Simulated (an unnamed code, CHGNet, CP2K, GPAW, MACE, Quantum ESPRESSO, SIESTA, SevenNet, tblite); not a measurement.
## SIESTA on AlP(100) slab, H on both faces (90 atoms): settings against a plane-wave reference

How do the settings of SIESTA change the result for AlP(100) slab, H on both faces (90 atoms)? A plane-wave run serves as the yardstick.

Method: the method is named at each step, in SIESTA 5.4.2.

**1. The structure**

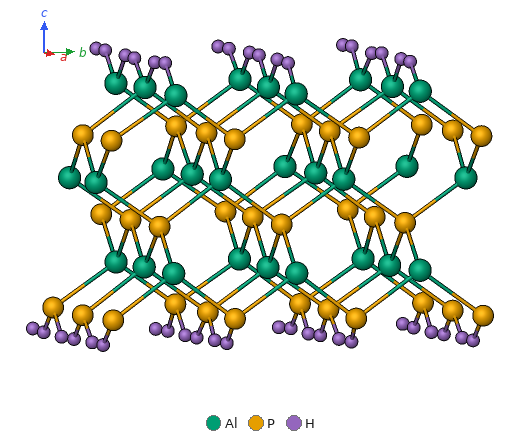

The starting structure, seen from the side, with the c axis up (aluminium teal, phosphorus orange, hydrogen purple). Bonds to atoms that aren't drawn are left out. Some periodic images of atoms are drawn too.

The cell holds 90 atoms: 27 Al, 27 P and 36 H. Cell: a = 11.589 Å, b = 11.589 Å, c = 18.561 Å, α = 90.0°, β = 90.0°, γ = 90.0°. It derives from AlP (zinc-blende). Zinc-blende AlP (a = 5.463 Å), (100) slab of 6 atomic planes, 3 x 3 surface cells, H on the broken bonds of both faces, 10 Å of vacuum; displaced by a Gaussian of 0.02 Å. Then every atom was moved at random, 0.02 Å r.m.s. a Cartesian component (hydrogen 0.6 of that). Regions: slab, 54 atoms (27 Al and 27 P); hydrogen, 36 atoms (36 H). Vacuum lies along c.

The yardstick, on the same geometry:

```
method                 : Kohn-Sham DFT, PBE, PAW, plane waves (unnamed code); cutoff 420 eV, Γ point, fermi-dirac smearing of 0.05 eV; PAW set soft_2
r.m.s. force component : 0.5113 eV/Å
longest force          : 2.23 eV/Å
SCF cycles             : 18
time                   : 13 s on 8 threads of Arm Neoverse V2, shared host
CPU time               : 93 s
```

**2. PBE, DZP, shift 0.01 Ry, mesh 300 Ry**

Method: Kohn-Sham DFT, PBE, PseudoDojo 0.4.1 norm-conserving pseudopotentials (converted to PSML), numerical atomic orbitals (DZP), diagonalisation.

The .psml files are PseudoDojo norm-conserving potentials that we converted to this format, checked against plane waves on the same files for H, C, O, Si, Ge and Ca alone.

Contents of input.fdf:

```
SystemLabel cell
NumberOfAtoms 90
NumberOfSpecies 3
%block ChemicalSpeciesLabel
  1 13 Al
  2 15 P
  3 1 H
%endblock ChemicalSpeciesLabel
LatticeConstant 1.0 Ang
%block LatticeVectors
  11.58877 0.00000 0.00000
  0.00000 11.58877 0.00000
  0.00000 0.00000 18.56080
%endblock LatticeVectors
PAO.BasisSize DZP
PAO.EnergyShift 0.01 Ry
XC.Functional GGA
XC.Authors PBE
MeshCutoff 300 Ry
%block kgrid_Monkhorst_Pack
  1 0 0 0.0
  0 1 0 0.0
  0 0 1 0.0
%endblock kgrid_Monkhorst_Pack
SolutionMethod diagon
OccupationFunction FD
ElectronicTemperature 580 K
SCF.Mixer.Method Pulay
SCF.Mixer.Weight 0.05
SCF.Mixer.History 8
SCF.Mix Hamiltonian
MaxSCFIterations 300
SCF.DM.Tolerance 1e-04
SCF.H.Tolerance 1.0e-3 eV
WriteForces T
Write.HirshfeldPop T
Write.VoronoiPop T
Write.DM F
Write.H F
XML.Write F
AtomicCoordinatesFormat Fractional
%block AtomicCoordinatesAndAtomicSpecies
  0.26587 0.16953 0.38638 1
  0.26553 0.33000 0.31558 2
  0.10177 0.33509 0.53282 1
  0.10478 0.16784 0.45968 2
  0.26637 0.16887 0.68003 1
  0.26354 0.33229 0.60794 2
  0.26933 0.50219 0.38883 1
  0.26646 0.66668 0.31353 2
  0.09905 0.66581 0.53411 1
  0.09990 0.50490 0.46137 2
  0.26607 0.50442 0.68403 1
  0.27125 0.67058 0.60928 2
  0.26484 0.83757 0.38641 1
  0.26384 0.99981 0.31264 2
  0.10191 0.99499 0.53206 1
  0.10197 0.83502 0.46219 2
  0.26744 0.83005 0.68096 1
  0.26532 0.99605 0.60555 2
  0.60142 0.16568 0.38881 1
  0.60180 0.33779 0.31332 2
  0.43179 0.33590 0.53462 1
  0.43273 0.16871 0.46085 2
  0.60208 0.16769 0.68397 1
  0.59757 0.33499 0.60786 2
  0.59964 0.50052 0.38553 1
  0.60134 0.66377 0.31515 2
  0.43405 0.66920 0.53437 1
  0.43377 0.49912 0.46297 2
  0.60215 0.50116 0.68185 1
  0.59422 0.66897 0.60786 2
  0.60083 0.82929 0.38644 1
  0.59925 0.00012 0.31072 2
  0.43343 0.00396 0.53153 1
  0.42878 0.82981 0.46071 2
  0.60257 0.83650 0.68060 1
  0.60043 0.00001 0.60684 2
  0.93021 0.16715 0.38849 1
  0.93334 0.33226 0.31286 2
  0.76825 0.33207 0.53676 1
  0.76892 0.16741 0.46045 2
  0.93650 0.17144 0.68141 1
  0.93081 0.33203 0.60805 2
  0.93283 0.49918 0.38661 1
  0.93346 0.65986 0.31091 2
  0.76706 0.66581 0.53463 1
  0.76431 0.49861 0.46140 2
  0.93430 0.49731 0.68157 1
  0.93143 0.66813 0.60838 2
  0.93486 0.83230 0.38902 1
  0.93480 0.00264 0.31304 2
  0.76401 0.99665 0.53430 1
  0.76875 0.83115 0.46178 2
  0.93188 0.83337 0.68332 1
  0.93636 0.99773 0.60846 2
  0.36415 0.33290 0.26767 3
  0.16418 0.33363 0.26844 3
[... 30 atom lines left out ...]
  0.03260 0.00008 0.27075 3
  0.83335 0.99951 0.26917 3
  0.04409 0.83568 0.73101 3
  0.81991 0.83253 0.72837 3
%endblock AtomicCoordinatesAndAtomicSpecies
```

Started as:

```
$ OMP_NUM_THREADS=1 siesta < input.fdf > output.txt
```

The log of the run:

```text
Version         : 5.4.2
reinit: System Name:
reinit: System Label: cell
initatom: Reading input for the pseudopotentials and atomic orbitals ----------
Species number:   1 Atomic number:   13 Label: Al
Species number:   2 Atomic number:   15 Label: P
Species number:   3 Atomic number:    1 Label: H
Ground state valence configuration (from tables):   3s02  3p01  3d00  4f00
Ground state valence configuration (from tables):   3s02  3p03  3d00  4f00
Ground state valence configuration (from tables):   1s01  2p00  3d00  4f00
---- Processing specs for species: Al
GGA--PBE XC_GGA_X_PBE--XC_GGA_C_PBE pb
---- Processing specs for species: P
GGA--PBE XC_GGA_X_PBE--XC_GGA_C_PBE pb
---- Processing specs for species: H
GGA--PBE XC_GGA_X_PBE--XC_GGA_C_PBE pb
Al pseudopotential only contains V_ls up to l=2 -- lmxkb reset.
P pseudopotential only contains V_ls up to l=2 -- lmxkb reset.
H pseudopotential only contains V_ls up to l=1 -- lmxkb reset.
Using PAO.SplitTailNorm
%block ChemicalSpeciesLabel
    1   13 Al                      # Species index, atomic number, species label
    2   15 P                       # Species index, atomic number, species label
    3    1 H                       # Species index, atomic number, species label
%endblock ChemicalSpeciesLabel
%block PAO.Basis                 # Define Basis set
Al                    2                    # Species label, number of l-shells
 n=3   0   2                         # n, l, Nzeta
   6.130      4.449
   1.000      1.000
 n=3   1   2 P   1                   # n, l, Nzeta, Polarization, NzetaPol
   7.969      5.883
   1.000      1.000
P                     2                    # Species label, number of l-shells
 n=3   0   2                         # n, l, Nzeta
   4.859      3.414
   1.000      1.000
 n=3   1   2 P   1                   # n, l, Nzeta, Polarization, NzetaPol
   6.081      4.321
   1.000      1.000
H                     1                    # Species label, number of l-shells
 n=1   0   2 P   1                   # n, l, Nzeta, Polarization, NzetaPol
   5.233      3.529
   1.000      1.000
%endblock PAO.Basis
coor:   Atomic-coordinates input format  =     Fractional
siesta: System type = slab
initatomlists: Number of atoms, orbitals, and projectors:     90   882  1152
siesta: ******************** Simulation parameters ****************************
Total number of electrons:   252.000000
Total ionic charge:   252.000000
 Kpoints in:            1 . Kpoints trimmed:            1
siesta: k-grid: Number of k-points = 1
siesta: k-points from Monkhorst-Pack grid
siesta: k-cutoff (effective) =     5.794 Ang
siesta: k-point supercell and displacements
siesta: k-grid:     1     0     0      0.000
siesta: k-grid:     0     1     0      0.000
siesta: k-grid:     0     0     1      0.000
                     ====================================
                        Single-point calculation
                     ====================================
outcell: Unit cell vectors (Ang):
       11.588770    0.000000    0.000000
        0.000000   11.588770    0.000000
        0.000000    0.000000   18.560800
outcell: Cell vector modules (Ang)   :   11.588770   11.588770   18.560800
outcell: Cell angles (23,13,12) (deg):     90.0000     90.0000     90.0000
outcell: Cell volume (Ang**3)        :   2492.7078
Gamma-point calculation with multiply-connected orbital pairs
Gamma-point calculation with multiply-connected orbital pairs
Folding of H and S implicitly performed
Folding of H and S implicitly performed
new_DM -- step:     1
Initializing Density Matrix...
Attempting to read DM from file... Failed...
DM filled with atomic data:
InitMesh: MESH = 128 x 128 x 200 = 3276800
InitMesh: Mesh cutoff (required, used) =   300.000   320.899 Ry
stepf: Fermi-Dirac step function
        iscf     Eharris(eV)        E_KS(eV)     FreeEng(eV)     dDmax    Ef(eV) dHmax(eV)
   scf:    1    -7235.017301    -7308.511229    -7308.511229  1.790031 -4.475658 15.930702
   scf:    2    -7336.230408    -7323.045284    -7323.045288  0.019369 -4.292211 13.166447
   scf:    3    -6816.249128    -7210.144357    -7210.467226  0.187875 -4.240830 21.875721
   scf:    4    -7260.829284    -7342.586438    -7342.716115  0.199190 -4.043759  8.350265
   scf:    5    -7305.892505    -7326.508655    -7326.508797  0.022731 -4.059512 11.985320
   scf:    6    -7363.351837    -7351.328415    -7351.529011  0.086763 -3.608776  5.032275
[...]
scf:   37    -7355.031160    -7355.031213    -7355.321867  0.000034 -3.044615  0.002832
   scf:   38    -7355.031319    -7355.031266    -7355.321871  0.000051 -3.044896  0.001518
   scf:   39    -7355.031297    -7355.031282    -7355.321872  0.000023 -3.044977  0.000973
SCF Convergence by DM+H criterion
max |DM_out - DM_in|         :     0.0000234744
max |H_out - H_in|      (eV) :     0.0009725822
SCF cycle converged after 39 iterations
Using DM_out to compute the final energy and forces
siesta: E_KS(eV) =            -7355.0313
siesta: E_KS - E_eggbox =     -7355.0313
siesta: Atomic forces (eV/Ang):
     1    0.324857   -0.713021    0.478415
     2   -0.101878    1.008137    0.069397
     3   -0.407945   -0.050495    0.499141
     4   -0.803918   -0.214173   -0.539974
     5   -0.077303   -0.719888    0.023758
     6    0.270601    0.784133   -0.432787
[...]
88    0.115201   -0.008727   -0.504958
    89    0.172841   -0.031517    0.437648
    90   -0.318010   -0.027340    0.642466
----------------------------------------
   Tot    0.011410    0.004026    0.000937
----------------------------------------
   Max    2.621818
   Res    0.571854    sqrt( Sum f_i^2 / 3N )
----------------------------------------
   Max    2.621818    constrained
Stress tensor Voigt[x,y,z,yz,xz,xy] (kbar):      -46.93      -34.12       -9.40        1.73       -3.00        0.13
(Free)E + p*V (eV/cell)    -7308.4122
Target enthalpy (eV/cell)    -7355.3219
siesta: Program's energy decomposition (eV):
siesta: Ebs     =     -2459.677115
siesta: Eions   =     14775.629540
siesta: Ena     =      6021.694727
siesta: Ekin    =      3035.634670
siesta: Enl     =       984.358116
siesta: DEna    =        11.455386
siesta: DUscf   =        18.250237
siesta: Ex      =     -2363.445708
siesta: Ec      =      -287.349170
siesta: Exc     =     -2650.794878
siesta: Eharris =     -7355.031297
siesta: Etot    =     -7355.031282
siesta: FreeEng =     -7355.321872
siesta: Final energy (eV):
siesta:  Band Struct. =   -2459.677115
siesta:       Kinetic =    3035.634670
siesta:       Hartree =   16137.697481
siesta:         Exch. =   -2363.445708
siesta:         Corr. =    -287.349170
siesta:   Exch.-corr. =   -2650.794878
siesta:  Ion-electron =  -34891.617298
siesta:       Ion-ion =   11014.048744
siesta:         Total =   -7355.031282
siesta:         Fermi =      -3.044977
siesta: Stress tensor (static) (eV/Ang**3):
siesta:    -0.029293    0.000084   -0.001872
siesta:     0.000084   -0.021295    0.001079
siesta:    -0.001872    0.001079   -0.005869
siesta: Cell volume =       2492.707832 Ang**3
siesta: Pressure (static):
siesta:                Solid            Molecule  Units
siesta:           0.00020496          0.00015194  Ry/Bohr**3
siesta:           0.01881877          0.01395092  eV/Ang**3
siesta:          30.15099577         22.35183784  kBar
    Orbital volume contribution        =          55.645316 eV
    (Free)E + p_basis*V_orbitals       =       -7299.676556 eV
    (Free)Eharris+ p_basis*V_orbitals  =       -7299.676571 eV
siesta: Electric dipole (a.u.)  =   -0.000000    0.000000   -9.091574
siesta: Electric dipole (Debye) =   -0.000000    0.000000  -23.108476
Hirshfeld Atomic Populations:
Atom #   charge [q] valence [e]  Species
     1     0.118892    2.881108  Al
     2     0.038124    4.961876  P
     3     0.145691    2.854309  Al
     4    -0.157435    5.157435  P
     5     0.189341    2.810659  Al
     6    -0.135266    5.135266  P
     7     0.124124    2.875876  Al
     8     0.043418    4.956582  P
     9     0.146206    2.853794  Al
    10    -0.153370    5.153370  P
    11     0.205319    2.794681  Al
    12    -0.134542    5.134542  P
[...]
55    -0.011870    1.011870  H
    56    -0.012550    1.012550  H
    57    -0.094660    1.094660  H
    58    -0.097308    1.097308  H
    59    -0.007811    1.007811  H
    60    -0.009472    1.009472  H
[...]
--------------------
 Total     0.000006
Voronoi Atomic Populations:
Atom #   charge [q] valence [e]  Species
[...]
49     0.149276    2.850724  Al
    50     0.048094    4.951906  P
    51     0.184924    2.815076  Al
    52    -0.202802    5.202802  P
    53     0.230820    2.769180  Al
    54    -0.206621    5.206621  P
[...]
88    -0.014578    1.014578  H
    89    -0.095526    1.095526  H
    90    -0.090205    1.090205  H
--------------------
 Total     0.000006
```

Hardware: 1 thread of Arm Neoverse V2, shared host.

Banners, paths, timers and routine set-up lines are dropped from the logs unmarked, and long logs keep their key lines alone; longer cuts are marked.

Against the reference:

```yaml
r_m_s_force_component: 0.5718 eV/Å
r_m_s_difference_of_force_components: 126.5 meV/Å
longest_difference_of_force_vectors: 529 meV/Å
force_difference_over_r_m_s_force: 24.73 %
slope_of_forces_against_the_reference_s: 1.095
correlation_of_force_components: 0.9789
```

Length of the force difference by element (eV/Å):

| element | atoms | mean | most |
| --- | --- | --- | --- |
| Al | 27 | 0.056 | 0.098 |
| H | 36 | 0.23 | 0.43 |
| P | 27 | 0.17 | 0.53 |

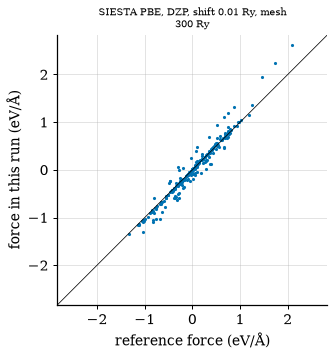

Force components against those of the reference; the line marks equality.

The surroundings of P14, whose charge lies farthest from its element's mean, nearest first, numbered as they follow in the input and with coordinates relative to it.

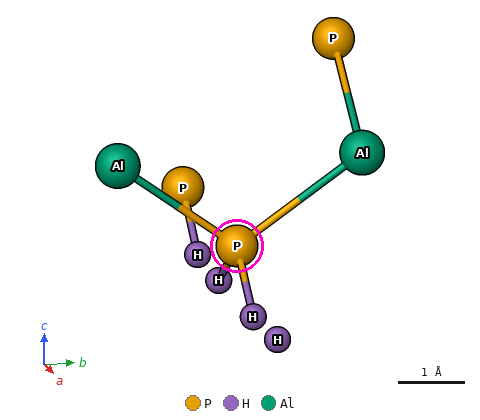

The atoms of the table, within 3.8 Å (arrows a, b, c point along x, y, z); some may hide others; the central atom is ringed.

| atom | x | y | z | distance (Å) | bonds | Hirshfeld charge (e) | Fx | Fy | Fz (eV/Å) |
| --- | --- | --- | --- | --- | --- | --- | --- | --- | --- |
| P14 | 0.00 | 0.00 | 0.00 | 0.00 | 4 | 0.05 | 1.36 | 0.38 | 1.19 |
| H63 | -1.12 | -0.03 | -0.81 | 1.38 | 1 | -0.01 | -0.60 | 0.00 | -1.03 |
| H64 | 1.21 | -0.02 | -0.83 | 1.47 | 1 | -0.01 | -0.60 | 0.00 | -0.11 |
| Al13 | 0.01 | -1.88 | 1.37 | 2.33 | 4 | 0.12 | 0.01 | -0.54 | 0.36 |
| Al1 | 0.02 | 1.97 | 1.37 | 2.40 | 4 | 0.12 | 0.32 | -0.71 | 0.48 |
| H87 | -2.68 | 0.00 | -0.78 | 2.79 | 1 | -0.01 | 0.68 | 0.02 | -1.10 |
| H75 | 2.76 | 0.00 | -0.82 | 2.88 | 1 | -0.01 | -1.02 | 0.02 | -1.30 |
| P50 | -3.81 | 0.03 | 0.01 | 3.81 | 4 | 0.04 | -0.90 | -0.38 | 1.96 |
| P4 | -1.84 | 1.95 | 2.73 | 3.83 | 4 | -0.16 | -0.80 | -0.21 | -0.54 |

Forces lie 25 % from the reference's.

**3. PBE, TZP, shift 0.01 Ry, mesh 300 Ry**

Method: Kohn-Sham DFT, PBE, PseudoDojo 0.4.1 norm-conserving pseudopotentials (converted to PSML), numerical atomic orbitals (TZP), diagonalisation.

input.fdf: that of step 2 with these lines changed.

```diff
@@ -14,3 +14,3 @@
 %endblock LatticeVectors
-PAO.BasisSize DZP
+PAO.BasisSize TZP
 PAO.EnergyShift 0.01 Ry
```

Started as:

```
$ OMP_NUM_THREADS=1 mpirun -np 2 siesta < input.fdf > output.txt
```

The log of the run:

```text
Version         : 5.4.2
reinit: System Name:
reinit: System Label: cell
initatom: Reading input for the pseudopotentials and atomic orbitals ----------
Species number:   1 Atomic number:   13 Label: Al
Species number:   2 Atomic number:   15 Label: P
Species number:   3 Atomic number:    1 Label: H
Ground state valence configuration (from tables):   3s02  3p01  3d00  4f00
Ground state valence configuration (from tables):   3s02  3p03  3d00  4f00
Ground state valence configuration (from tables):   1s01  2p00  3d00  4f00
---- Processing specs for species: Al
[... lines left out ...]
        iscf     Eharris(eV)        E_KS(eV)     FreeEng(eV)     dDmax    Ef(eV) dHmax(eV)
[... lines left out ...]
SCF Convergence by DM+H criterion
[... lines left out ...]
SCF cycle converged after 41 iterations
[... lines left out ...]
   Max    2.556852
[... lines left out ...]
   Max    2.556852    constrained
Stress tensor Voigt[x,y,z,yz,xz,xy] (kbar):      -46.50      -34.14       -9.27        1.73       -2.98        0.13
[... lines left out ...]
siesta: FreeEng =     -7357.239195
[... lines left out ...]
siesta:         Fermi =      -3.049526
[... lines left out ...]
siesta: Cell volume =       2492.707832 Ang**3
siesta: Pressure (static):
siesta:                Solid            Molecule  Units
siesta:           0.00020373          0.00015035  Ry/Bohr**3
siesta:           0.01870533          0.01380480  eV/Ang**3
siesta:          29.96924810         22.11773142  kBar
    Orbital volume contribution        =          69.565355 eV
    (Free)E + p_basis*V_orbitals       =       -7287.673841 eV
    (Free)Eharris+ p_basis*V_orbitals  =       -7287.673834 eV
siesta: Electric dipole (a.u.)  =   -0.000000    0.000000   -9.090178
siesta: Electric dipole (Debye) =   -0.000000    0.000000  -23.104928
Hirshfeld Atomic Populations:
Atom #   charge [q] valence [e]  Species
     1     0.122051    2.877949  Al
     2     0.036654    4.963346  P
     3     0.149890    2.850110  Al
     4    -0.162065    5.162065  P
     5     0.192590    2.807410  Al
     6    -0.140865    5.140865  P
[...]
55    -0.011319    1.011319  H
    56    -0.011997    1.011997  H
    57    -0.094817    1.094817  H
[...]
--------------------
 Total     0.000008
Voronoi Atomic Populations:
Atom #   charge [q] valence [e]  Species
[...]
51     0.192627    2.807373  Al
    52    -0.210922    5.210922  P
    53     0.232463    2.767537  Al
    54    -0.216206    5.216206  P
[...]
89    -0.093772    1.093772  H
    90    -0.088459    1.088459  H
--------------------
 Total     0.000008
```

Compared with the plane-wave run:

| Item | Value |
| --- | --- |
| r.m.s. force component | 0.5676 eV/Å |
| r.m.s. difference of force components | 115.9 meV/Å |
| longest difference of force vectors | 463.5 meV/Å |
| force difference over r.m.s. force | 22.67 % |
| slope of forces against the reference's | 1.09 |
| correlation of force components | 0.9823 |

Against the first run (25 %), the force difference from the reference is 23 %, with 1134 basis functions against 882.

(Part 1 of 2 ends here.)

[Also dropped from logs without a mark: logging warnings of Python, and SIESTA's first energy breakdown and zero terms.]

[Logs are printed without paths, hosts, clocks, repeated set-up lines and the standing remarks that a program may print on its own settings, such as how far it seeks lower states.]

[Hosts, paths, dates, database ids (printed as entryN), source tags and the programs' standing remarks are cut or masked in the printed files.]

[This study's Quantum ESPRESSO runs used version 7.5.]
